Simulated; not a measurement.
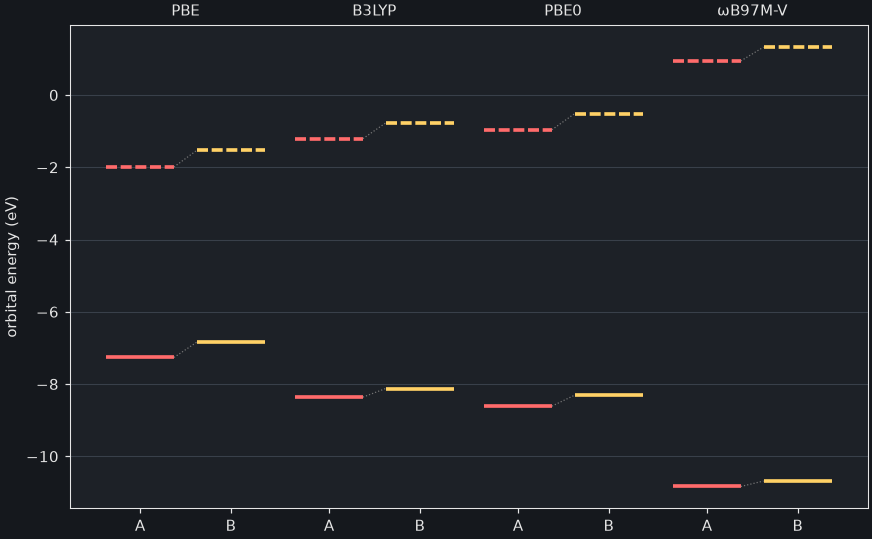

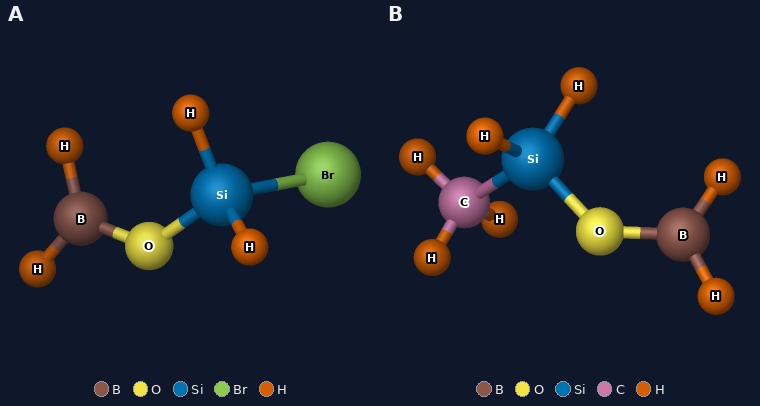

One change: A, BSiH₄OBr (SMILES BO[SiH2]Br), becomes B, CH₇BOSi (SMILES BO[SiH2]C). Br on Si is replaced by CH₃. HOMO (solid) and LUMO (dashed) computed in def2-TZVPP at PBE0-D4/def2-TZVP geometries, both minima by their frequencies, gas phase. Empty levels above zero depend strongly on the basis.

What does the change do to HOMO and LUMO?

Answer. PBE: the HOMO rises by 0.42 eV, the LUMO rises by 0.46 eV, and the separation goes from 5.27 to 5.31 eV. B3LYP: the HOMO rises by 0.24 eV, the LUMO rises by 0.43 eV, and the separation goes from 7.15 to 7.35 eV. PBE0: the HOMO rises by 0.30 eV, the LUMO rises by 0.45 eV, and the separation goes from 7.65 to 7.79 eV. ωB97M-V: the HOMO rises by 0.15 eV, the LUMO rises by 0.38 eV, and the separation goes from 11.78 to 12.01 eV.

Do the functionals agree on the effect?

Answer. They agree on the direction for both levels; the HOMO shift lies between 0.15 and 0.42 eV and the LUMO shift between 0.38 and 0.46 eV, while the separations themselves differ by up to 6.7 eV between functionals.

Known limits of this run: one conformer of each flexible molecule.
